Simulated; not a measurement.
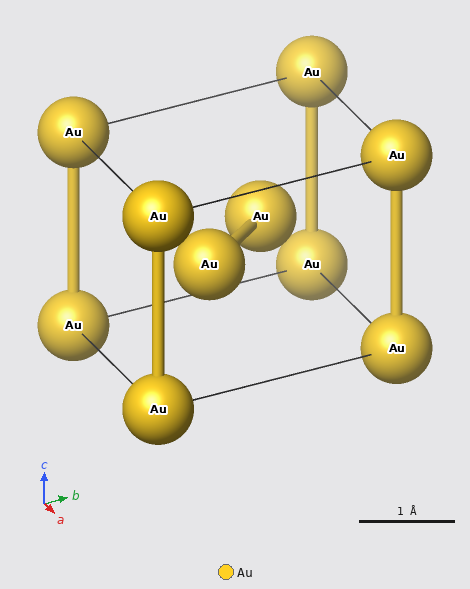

Figure 1. The input geometry (ball-and-stick view of the cell of the calculation, seen slightly off an axis). Near neighbours in the crystal (not all of them lie inside the picture): Au has 2 Au at 2.10 Å; Au has 5 Au at 2.04 to 2.10 Å.

Geometry relaxation, with input and output: Au

Au (3 atoms in the cell), computed with DFT, PBE, all-electron LAPW, scalar-relativistic, no spin polarisation.

It belongs to a series of runs on one base structure; here: omega relaxed under pressure, LAPW.

### Log
```
The last accepted step is kept in [file] (removed where the run ends without a failure and the disk answers)
LAPW: plane waves up to 13.223 Å⁻¹, error target 5.0e-4 eV per atom; small_component_spin mean_spin; Au in spheres of 0.988 Å, 51 of its electrons in bands, Dirac shells [] (how accurate: hamiltonian.pseudopotentials.lapw.basis_error, Limitations)
Engine: dft, x86_64-unknown-linux-gnu
Pseudopotentials: kind: all_electron
Pseudopotential: Au, LAPW, valence charge 51, lapw/all_electron/scalar/gaussian/Au, Koelling and Harmon's equation, gaussian nucleus
Functional definition: PBE
  parameter kappa = 0.804
  parameter beta = 0.06672455060314922
  exchange = pbe_x(kappa = kappa, mu = beta*pi^2/3)
  correlation = pbe_c(beta = beta)
Crystal: 3 atoms, lattice volume = 22.640 Å³
Basis set: ecut = 666.2051564151952 eV, 927 PW (Γ), exchange–correlation at level 2
Bands: 92, of which v1, the nominal top of the filled ones, is band 77 counted from 1 (76 counted from 0)
Symmetry: 24 space group operations
Space group: P6/mmm (ITA 191), of the structure as read, at distance tolerance 2.8e-5 Å
k-points: 112 of 1400
Non-local potential: Au, projectors of the file, none
Initial density: superposition of atomic densities (chi_scale 0.1, normalization cell)
Initial wavefunctions: plane waves of lowest kinetic energy (no species holds an atomic orbital)
Functional: x = pbe(κ = 0.804, μ = 0.2195149727645171), c = pbe(β = 0.06672455060314922)
iter 1 solved again at ethr=6.08e-5 eV; its pass at ethr=1.00e-1 eV (dr2=9.30e-2 eV) is discarded
SCF iter   1: F=—  HF=-1551620.429562 eV  |F-HF|=—  |Δ(HF+E_count)|=         —  Δρ=2.98e-2  dr2=9.31e-2  ethr=6.08e-5  ⟨swp⟩=3.0  Hψ=66180  notcnv=0
preconditioner: auto → Resta (q_TF=auto, 3.751 Å⁻¹)  ε∞=3.3  [insulator: Δε(μ)=0.125 eV  Ē_g=29.370 eV  σ=0.050 eV  W_gap=0.52  n_scr=26 (ndim 8)  ℏωp=44.8 eV  f_vac=0.000  D(μ)=0.39/eV (n_scr^D=0)  ε∞_Penn≈3.3]
SCF iter   2: F=—  HF=-1551620.415627 eV  |F-HF|=—  |Δ(HF+E_count)|=   1.39e-2  Δρ=2.00e-2  dr2=4.42e-2  ethr=6.08e-5  ⟨swp⟩=2.0  Hψ=29544  notcnv=0
preconditioner: auto → Kerker (q_TF=auto, 3.751 Å⁻¹)  [metal: Δε(μ)=0.117 eV  Ē_g=29.359 eV  σ=0.050 eV  W_gap=0.47  n_scr=26 (ndim 8)  ℏωp=44.8 eV  f_vac=0.000  D(μ)=0.36/eV (n_scr^D=0)]
SCF iter   3: F=—  HF=-1551620.414733 eV  |F-HF|=—  |Δ(HF+E_count)|=   8.94e-4  Δρ=5.90e-3  dr2=5.30e-3  ethr=2.89e-5  ⟨swp⟩=2.0  Hψ=30124  notcnv=0
SCF iter   4: F=—  HF=-1551620.410775 eV  |F-HF|=—  |Δ(HF+E_count)|=         —  Δρ=3.06e-3  dr2=1.49e-3  ethr=3.46e-6  ⟨swp⟩=2.0  Hψ=29404  notcnv=0
the basis was enlarged: its passes take 688.5 KiB over the memory plan, 1 of 1 planned eigensolver slots
iter 5 solved again at ethr=7.37e-8 eV; its pass at ethr=9.72e-7 eV (dr2=1.13e-4 eV) is discarded
SCF iter   5: F=—  HF=-1551620.411052 eV  |F-HF|=—  |Δ(HF+E_count)|=   2.77e-4  Δρ=8.60e-4  dr2=1.13e-4  ethr=7.37e-8  ⟨swp⟩=2.0  Hψ=50406  notcnv=0
SCF iter   6: F=—  HF=-1551620.410932 eV  |F-HF|=—  |Δ(HF+E_count)|=   1.20e-4  Δρ=3.81e-4  dr2=1.94e-5  ethr=7.36e-8  ⟨swp⟩=2.0  Hψ=29403  notcnv=0
SCF iter   7: F=—  HF=-1551620.410919 eV  |F-HF|=—  |Δ(HF+E_count)|=   1.29e-5  Δρ=1.94e-4  dr2=3.68e-6  ethr=1.27e-8  ⟨swp⟩=2.0  Hψ=29403  notcnv=0
SCF iter   8: F=—  HF=-1551620.410919 eV  |F-HF|=—  |Δ(HF+E_count)|=   2.83e-7  Δρ=3.04e-5  dr2=2.92e-7  ethr=2.41e-9  ⟨swp⟩=2.0  Hψ=29403  notcnv=0
SCF iter   9: F=-1551620.410919 eV  HF=-1551620.410919 eV  |F-HF|=5.87e-8  |Δ(HF+E_count)|=   9.03e-8  Δρ=1.46e-5  dr2=7.77e-8  ethr=1.91e-10  ⟨swp⟩=2.0  Hψ=29403  notcnv=0
SCF 1 converged in 9 iterations: F = -1551620.410919 eV  dr2 = 7.77e-8
relax step   1: F+E_penalty+E_count = -1551620.41091899 eV  Δ(F+E_penalty+E_count) = +0.000e0 eV  max|allowed force component| = 7.401e-16 eV/Å  Δτ_max = 0.0000 Å  P = +1300.137 GPa  Ω = 22.640 Å³  (9 SCF iters, accepted)
Initial density: handed on by an earlier stage of this run
Initial wavefunctions: those handed on with the density
iter 1 solved again at ethr=4.17e-11 eV; its pass at ethr=1.00e-1 eV (dr2=6.38e-8 eV) is discarded
SCF iter   1: F=—  HF=-1551620.410919 eV  |F-HF|=—  |Δ(HF+E_count)|=         —  Δρ=1.26e-5  dr2=6.38e-8  ethr=4.17e-11  ⟨swp⟩=4.2  Hψ=48766  notcnv=0
preconditioner: auto → Kerker (q_TF=auto, 3.751 Å⁻¹)  [metal: Δε(μ)=0.118 eV  Ē_g=29.380 eV  σ=0.050 eV  W_gap=0.48  n_scr=26 (ndim 8)  ℏωp=44.8 eV  f_vac=0.000  D(μ)=0.37/eV (n_scr^D=0)]
SCF iter   2: F=-1551620.410919 eV  HF=-1551620.410919 eV  |F-HF|=2.33e-8  |Δ(HF+E_count)|=   7.43e-8  Δρ=8.53e-6  dr2=3.04e-8  ethr=4.17e-11  ⟨swp⟩=2.0  Hψ=29403  notcnv=0
SCF 2 converged in 2 iterations: F = -1551620.410919 eV  dr2 = 3.04e-8
relax step   2: F+E_penalty+E_count = -1551620.41091901 eV  Δ(F+E_penalty+E_count) = -2.421e-8 eV  max|allowed force component| = 8.882e-16 eV/Å  Δτ_max = 0.0000 Å  P = +1300.137 GPa  Ω = 22.640 Å³  stress off target by 3.70e-1 GPa  SCF on the basis re-selected at this cell (its energy is not comparable with the rows above)  (2 SCF iters)
```

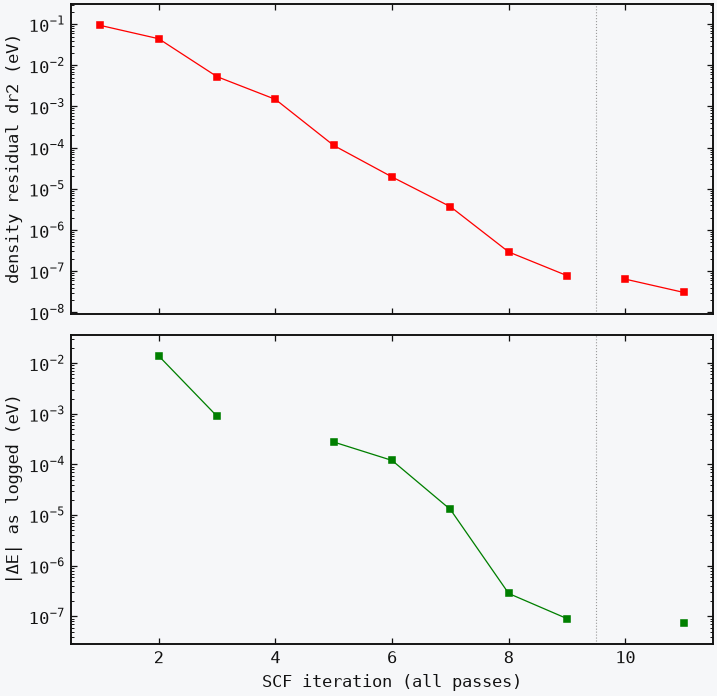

Figure 2. Convergence of the self-consistent field: density residual dr2 and size of the energy change against the SCF iteration. The dotted lines part the SCF passes of the relaxation: geometry steps, rejected trials and re-solves on a re-selected basis. The passes take 9 and 2 iterations.

```
basis re-selected at this cell: Δ(F+E_penalty+E_count) = -2.421e-8 eV, ΔP = -0.000 GPa vs the last step (what re-selecting the basis moved, after the strain that the cell walked since its last selection, with what the two solves' SCF thresholds leave and, on support functions, any second-order correction that the steps lacked; it is no measure of the basis error at this ecutwfc). This SCF's stress stands 3.70e-1 GPa from its target on what of the cell is left free (relax.cell.stress_tol is 6.50e-1 GPa) and its largest allowed force component is 8.88e-16 eV/Å (relax.f_tol is 5.00e-3 eV/Å): within both
SCF converged after 2 iterations
Free energy (F): -1551620.410919 eV
Harris-Foulkes:  -1551620.410919 eV  (|F-HF|=2.33e-8)
Internal energy: -1551620.407672 eV  (E = F + TS)
E sigma→0 (E₀):  -1551620.409296 eV
Entropy (-TS):   -0.003247 eV (-1.082 meV/atom)
Fermi energy:    66.948921 eV
--- Per-component energies (eV) ---
  E_band       = -19552.699849
  E_kinetic    = 1769072.968135
  E_xc         = -29813.073372
  E_electrostatic = -3290880.302435  (all electrons and nuclei)
  E_smearing   = -0.003247  (= −TS)
  E_closure    = 0.000000  (closes the sum)
  E_atoms      = -1551664.989840  (free atoms, spherical and without spin; not in F)
  Σ components = -1551620.410919   (vs F -1551620.410919, Δ=0.00e0)
  Basis errors (estimates in eV, not in F): energy 1.7e-4 per atom: plane waves 1.5e-4 (8.3e-5 summed), levels above the bands 2.1e-243, relativity 5.8e-8, radial functions 1.9e-5, core shells 2.5e-11; eigenvalues (radial functions only) 1.3e-6; not estimated: angular momenta, meshes, grids; target (lapw.basis_error) 5.0e-4; muffin-tin radii Au 0.988 Å
--- Forces (eV/Å), atoms counted from 1 ---
  atom   1  Au     0.00000000     0.00000000     0.00000000
  atom   2  Au     0.00000000    -0.00000000     0.00000000
  atom   3  Au    -0.00000000     0.00000000     0.00000000
  max |Σ_I F_I| component: 2.22e-16 eV/Å
--- Stress (GPa, compression-positive) ---
     1300.020844      -0.000000      -0.000000
       -0.000000    1300.020844      -0.000000
       -0.000000      -0.000000    1300.370152
  P = ⅓ Tr σ = 1300.1373 GPa (13001.373 kbar)
--- Band table (eV; the first three rows and the last of 112) ---
  k-point 0: bands = ["-664.1098", "-664.0435", "-664.0435", "-480.8028", "-480.8028", "-480.7844", "-480.7391", "-480.7391", "-480.7391", "-480.7391", "-480.7247", "-480.7247", "-260.7434", "-260.7434", "-260.7365", "-260.7271", "-260.7271", "-260.6895", "-260.6895", "-260.6892", "-260.6892", "-260.6883", "-260.6881", "-260.6624", "-260.6624", "-260.6623", "-260.6623", "-45.2728", "-44.6122", "-44.4846", "-16.5992", "-16.5987", "-16.5987", "-16.5979", "-16.5915", "-16.5782", "-16.5770", "-16.5770", "-16.5731", "-16.5606", "-16.5606", "-16.5390", "-16.5390", "-16.5388", "-16.5349", "-16.5313", "-16.5278", "-16.5278", "-16.5181", "-16.5181", "-16.5162", "1.5675", "1.5675", "2.5420", "2.5420", "4.1915", "4.9314", "4.9314", "5.0451", "5.1188", "44.3236", "45.8883", "50.8196", "51.6139", "52.5111", "52.5111", "52.5367", "52.5367", "54.0434", "54.0434", "56.7544", "56.7544", "56.8570", "56.8570", "64.0469", "64.0469", "72.8573", "73.9822", "75.1763", "75.1763", "76.3708", "76.3708", "77.2634", "79.7160", "80.7755", "80.7755", "85.8191", "85.8191", "95.7657", "100.4782", "100.4782", "100.5204"]
  k-point 1: bands = ["-664.1098", "-664.0435", "-664.0435", "-480.8028", "-480.8028", "-480.7844", "-480.7391", "-480.7391", "-480.7391", "-480.7391", "-480.7247", "-480.7247", "-260.7434", "-260.7434", "-260.7364", "-260.7271", "-260.7271", "-260.6895", "-260.6895", "-260.6892", "-260.6892", "-260.6883", "-260.6881", "-260.6624", "-260.6624", "-260.6623", "-260.6623", "-45.2530", "-44.6011", "-44.4697", "-16.5994", "-16.5977", "-16.5974", "-16.5974", "-16.5914", "-16.5784", "-16.5773", "-16.5773", "-16.5750", "-16.5594", "-16.5594", "-16.5387", "-16.5379", "-16.5379", "-16.5372", "-16.5314", "-16.5281", "-16.5281", "-16.5184", "-16.5184", "-16.5184", "1.5888", "1.5888", "2.5819", "2.5819", "4.0275", "4.8600", "4.9232", "4.9232", "4.9596", "44.6376", "46.3525", "51.3722", "51.9729", "51.9729", "52.0200", "52.1816", "52.1816", "54.0147", "54.0147", "56.8010", "56.8010", "57.1688", "57.1688", "63.7081", "63.7081", "72.8039", "74.0742", "75.5977", "75.5977", "76.8267", "76.8267", "77.4228", "79.0070", "81.4909", "81.4909", "85.5650", "85.5650", "97.0214", "98.5886", "98.5886", "99.1803"]
  k-point 2: bands = ["-664.1098", "-664.0435", "-664.0435", "-480.8028", "-480.8028", "-480.7844", "-480.7391", "-480.7391", "-480.7391", "-480.7391", "-480.7247", "-480.7247", "-260.7434", "-260.7434", "-260.7364", "-260.7271", "-260.7271", "-260.6895", "-260.6895", "-260.6892", "-260.6892", "-260.6883", "-260.6880", "-260.6624", "-260.6624", "-260.6623", "-260.6623", "-45.1970", "-44.5702", "-44.4280", "-16.5998", "-16.5969", "-16.5940", "-16.5940", "-16.5913", "-16.5805", "-16.5791", "-16.5781", "-16.5781", "-16.5561", "-16.5561", "-16.5436", "-16.5387", "-16.5347", "-16.5347", "-16.5316", "-16.5289", "-16.5289", "-16.5246", "-16.5191", "-16.5191", "1.6490", "1.6490", "2.6975", "2.6975", "3.5812", "4.3536", "4.5235", "4.8967", "4.8967", "45.4733", "47.6639", "50.6432", "50.6432", "51.3251", "51.3251", "52.9753", "53.2702", "54.1076", "54.1076", "56.5727", "56.5727", "57.9677", "57.9677", "62.9953", "62.9953", "72.5640", "74.3376", "76.5420", "76.5420", "77.5548", "77.8152", "77.8152", "77.8989", "83.5131", "83.5131", "85.1036", "85.1036", "96.6385", "96.6385", "97.0332", "97.0332"]
  k-point 111: bands = ["-664.1098", "-664.0435", "-664.0435", "-480.8028", "-480.8028", "-480.7844", "-480.7391", "-480.7391", "-480.7391", "-480.7391", "-480.7247", "-480.7247", "-260.7434", "-260.7434", "-260.7362", "-260.7271", "-260.7271", "-260.6895", "-260.6894", "-260.6893", "-260.6892", "-260.6879", "-260.6879", "-260.6624", "-260.6624", "-260.6624", "-260.6623", "-44.5587", "-44.4741", "-44.4036", "-16.6190", "-16.5911", "-16.5890", "-16.5883", "-16.5871", "-16.5764", "-16.5743", "-16.5736", "-16.5734", "-16.5719", "-16.5650", "-16.5646", "-16.5596", "-16.5397", "-16.5388", "-16.5284", "-16.5259", "-16.5213", "-16.5197", "-16.5155", "-16.5141", "0.7603", "1.4539", "1.6389", "2.5705", "3.0484", "3.4807", "3.7993", "3.8871", "4.9399", "45.3157", "48.2174", "49.0901", "49.7721", "49.8638", "50.1446", "52.1495", "53.0901", "54.1436", "55.1993", "56.6177", "61.8339", "63.4031", "63.8339", "65.4597", "66.8401", "70.0594", "72.3801", "73.2232", "77.2751", "77.5148", "81.8832", "82.4221", "82.8789", "83.0813", "84.6111", "86.3774", "88.3315", "88.4769", "92.8843", "97.6515", "99.6453"]
--- Relaxed structure (1 steps of the walk, 1 accepted, 1 SCFs on fresh bases) ---
  F+E_penalty+E_count = -1551620.41091901 eV   max|allowed force component| = 8.882e-16 eV/Å   (the final SCF, on the basis selected at the relaxed cell)
  cell:  # Å, volume = 22.6399 Å³
    - [3.526903838688999, 2.886750834572431e-11, 0.0]
    - [-1.7634519193694995, 3.054388320995093, 0.0]
    - [0.0, 0.0, 2.1016362899]
  atoms:
    - { symbol: Au, position: [0.0, 0.0, 0.0] }
    - { symbol: Au, position: [0.3333333333333333, 0.6666666666666666, 0.49999999999999994] }
    - { symbol: Au, position: [0.6666666666666665, 0.33333333333333337, 0.49999999999999994] }
```

### Trajectory as extended XYZ (Å, eV, eV/Å), 2 frames, from step=1 to step=2
```
3
Lattice="3.5269 0.0000 0.0000 -1.7635 3.0544 0.0000 0.0000 0.0000 2.1016" Properties=species:S:1:pos:R:3:forces:R:3 step=1 energy=-1551620.41092 pressure_GPa=1300.14
Au    0.0000    0.0000    0.0000    0.0000   0.0000   0.0000
Au    0.0000    2.0363    1.0508    0.0000   0.0000   0.0000
Au    1.7635    1.0181    1.0508    0.0000   0.0000   0.0000
3
Lattice="3.5269 0.0000 0.0000 -1.7635 3.0544 0.0000 0.0000 0.0000 2.1016" Properties=species:S:1:pos:R:3:forces:R:3 step=2 energy=-1551620.41092 pressure_GPa=1300.14
Au    0.0000    0.0000    0.0000    0.0000   0.0000   0.0000
Au    0.0000    2.0363    1.0508    0.0000   0.0000   0.0000
Au    1.7635    1.0181    1.0508    0.0000   0.0000   0.0000
```

The run was set up as follows.

### The input
```yaml
crystal:
  lattice:
    - [3.5269038387, 0.0, 0.0]
    - [-1.7634519194, 3.054388321, 0.0]
    - [0.0, 0.0, 2.1016362899]
  atoms:
    - { symbol: Au, position: [0.0, 0.0, 0.0] }
    - { symbol: Au, position: [0.3333333333, 0.6666666667, 0.5] }
    - { symbol: Au, position: [0.6666666667, 0.3333333333, 0.5] }
kpoints:
  mp_grid: { grid: [10, 10, 14] }
scf:
  occupations: { method: fermi_dirac, width: 0.05 }
hamiltonian:
  xc: pbe
  pseudopotentials: { kind: all_electron, lapw: { basis_error: 0.0005 } }
output:
  forces: true
  stress: true
  eigenvalues: true
relax:
  f_tol: 0.005
  max_steps: 12
  cell: { p_target: 1300.0, stress_tol: 0.65 }
```

Run as:
```bash
dft run input.yaml --threads 1 --pin off --max-ram 3584MiB --backend cpu --events-out ev --progress --plain --runs-dir out
```

### Results in brief

```csv
quantity,value
outcome,converged
space group (tolerance 0.01 Å),P6/mmm (191)
electrons in bands (core shells apart),153
free energy,−1551620.4109 eV
Fermi energy,66.949 eV
pressure,1300.14 GPa
final volume,22.64 Å³
largest force (length of the vector) at the end,under 0.001 eV/Å
final cell,"a = 3.527 Å, b = 3.527 Å, c = 2.102 Å, α = 90.00°, β = 90.00°, γ = 120.00°"
hardware,"1 thread of Intel Xeon (Sapphire Rapids), 64 GiB of memory available, shared host"
wall time,4.2 min
peak memory,1.5 GiB
```

### Notes

Spin–orbit coupling is left out, which matters for Au. The cell was relaxed to the target pressure of the input; what is minimised is then the enthalpy E + pV.
